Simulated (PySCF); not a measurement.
# One shape, several levels: CH3NO (SMILES C=NO)

We compute a comparison of 6 runs (BLYP/def2-TZVP, M06-L/def2-TZVP, PBE/def2-TZVP, SVWN5/def2-TZVP, revPBE/def2-TZVP, CCSD(T)/def2-TZVP) of CH3NO. Input form: a Python script.

Program for the calculation: PySCF 2.14.0.

2 further runs of the same task are left out: 2 set aside as unsound or not needed.

## (1) Starting point

CH3NO: 6 atoms, total charge 0, spin state singlet. SMILES: `C=NO`. The C1–H4 distance was set to 1.625 Å, away from the relaxed value. At this shape a bond of the SMILES string is far longer than usual.

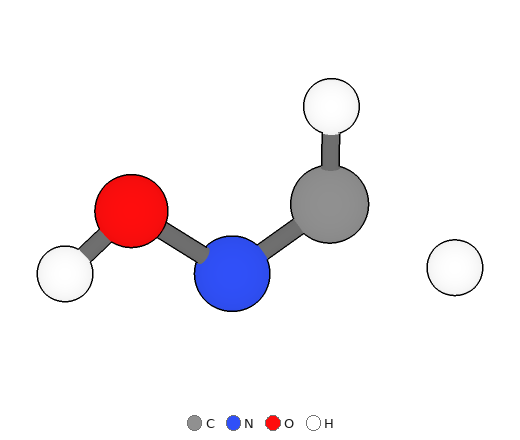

The structure, seen from a chosen angle (carbon grey, nitrogen blue, oxygen red, hydrogen white).

## (2) A single-point energy at BLYP/def2-TZVP (run 1)

File start.xyz:

```xyz
6

C     -0.183261     0.430958    -0.286543
N      0.397829    -0.432502     0.428917
O      1.550289     0.061768     1.000807
H     -1.557810    -0.036720    -1.015390
H      0.201549     1.441108    -0.420003
H      1.882389    -0.685132     1.506987
```

File run.py:

```python
from pyscf import gto, dft

mol = gto.Mole()
mol.atom = 'start.xyz'
mol.spin = 0
mol.basis = 'def2-tzvp'
mol.verbose = 3
mol.max_memory = 1860
mol.charge = 0
mol.build()

myscf = dft.RKS(mol)
myscf.xc = 'blyp'
myscf.conv_tol = 1e-10
myscf.grids.level = 5
myscf.kernel()
if not myscf.converged:
    myscf = myscf.newton().run(myscf.mo_coeff, myscf.mo_occ)

energy = myscf.e_tot
print(f'total energy: {energy:.8f} hartree')
```

Command:

```
$ OMP_NUM_THREADS=1 python run.py
```

Output:

```text
converged SCF energy = -169.777156249535
total energy: -169.77715625 hartree
```

Run time: 18 s. Hardware: 1 thread of Arm Neoverse V1, shared host; peak memory 0.57 GiB.

## (3) A single-point energy at M06-L/def2-TZVP (run 2)

File geometry.xyz:

```xyz
6

C     -0.183261     0.430958    -0.286543
N      0.397829    -0.432502     0.428917
O      1.550289     0.061768     1.000807
H     -1.557810    -0.036720    -1.015390
H      0.201549     1.441108    -0.420003
H      1.882389    -0.685132     1.506987
```

File calc.py:

```python
from pyscf import gto, dft

system = gto.M(
    atom='geometry.xyz',
    max_memory=1860,
    basis='def2-tzvp',
    charge=0,
    verbose=3,
)

ks = dft.RKS(system, xc='m06-l')
ks.grids.level = 5
ks.conv_tol = 1e-10
ks.kernel()
if not ks.converged:
    ks = ks.newton().run(ks.mo_coeff, ks.mo_occ)

e_final = ks.e_tot
print(f'total energy: {e_final:.8f} hartree')
```

Command:

```
$ OMP_NUM_THREADS=1 python calc.py
```

Output:

```text
converged SCF energy = -169.775651014939
total energy: -169.77565101 hartree
```

Wall time 39 s (1 thread of Arm Neoverse V1, shared host); peak memory 0.63 GiB.

Runs 3 to 5 aren't shown in full; the table further down has their settings and results.

## (4) The energy at CCSD(T)/def2-TZVP (run 6)

File run.py:

```python
from pyscf import gto, scf, cc

system = gto.M(
    atom='''
C     -0.346313     0.814393    -0.541488
N      0.751788    -0.817310     0.810536
O      2.929622     0.116725     1.891251
H     -2.943834    -0.069391    -1.918809
H      0.380872     2.723299    -0.793691
H      3.557200    -1.294712     2.847793
''',
    basis='def2-tzvp',
    unit='bohr',
    max_memory=1860,
    verbose=3,
)

mf = scf.RHF(system)
mf.conv_tol = 1e-10
mf.kernel()
if not mf.converged:
    mf = mf.newton().run(mf.mo_coeff, mf.mo_occ)

mycc = cc.CCSD(mf, frozen=3)
mycc.kernel()
e_t = mycc.ccsd_t()
e_tot = mycc.e_tot + e_t
print('E(%s) = %.9f' % ('CCSD(T)', e_tot))
```

Command:

```
$ OMP_NUM_THREADS=1 python run.py
```

Output:

```text
converged SCF energy = -168.825579126076
E(CCSD) = -169.4513294814221  E_corr = -0.6257503553456836
CCSD(T) correction = -0.028352380346936
E(CCSD(T)) = -169.479681862
```

Wall time 69 s (1 thread of Arm Neoverse V1, shared host); peak memory 0.86 GiB.

## (5) The series

| run | level | integration grid | frozen core orbitals | energy (Eh) | dipole moment (D) of the reference | HOMO energy (eV) | LUMO energy (eV) | wall time |
| --- | --- | --- | --- | --- | --- | --- | --- | --- |
| 1 | BLYP/def2-TZVP | 5 | – | -169.777156 | 0.45 | -6.42 | -1.79 | 18 s |
| 2 | M06-L/def2-TZVP | 5 | – | -169.775651 | 0.40 | -6.67 | -1.46 | 39 s |
| 3 | PBE/def2-TZVP | 5 | – | -169.622527 | 0.44 | -6.52 | -1.78 | 17 s |
| 4 | SVWN5/def2-TZVP | 5 | – | -168.470139 | 0.33 | -6.68 | -1.86 | 12 s |
| 5 | revPBE/def2-TZVP | 5 | – | -169.768321 | 0.49 | -6.45 | -1.73 | 17 s |
| 6 | CCSD(T)/def2-TZVP | – | 3 | -169.479682 | 0.29 | -11.21 | 2.70 | 69 s |

## (6) Summary of results

```
                                          quantity          value
                               run 6: total energy  -169.47968 Eh
       run 6: dipole moment (Hartree–Fock density)         0.29 D
        run 6: HOMO energy (Hartree–Fock orbitals)      -11.21 eV
        run 6: LUMO energy (Hartree–Fock orbitals)        2.70 eV
      run 6: HOMO–LUMO gap (Hartree–Fock orbitals)       13.91 eV
run 6: correlation energy (3 core orbitals frozen)     -654.1 mEh
                             run 6: (T) correction     -28.35 mEh
                              run 6: T1 diagnostic          0.015
```

In words: Over runs 1, 2, 3, 4, 5 the dipole moment (its size) runs from 0.33 D (SVWN5/def2-TZVP) to 0.49 D (revPBE/def2-TZVP). Over runs 1, 2, 3, 4, 5 the HOMO–LUMO gap runs from 4.63 eV (BLYP/def2-TZVP) to 5.21 eV (M06-L/def2-TZVP). Totals of different functionals can't be ranked against each other. All runs together took 2.8 min, the longest 69 s.
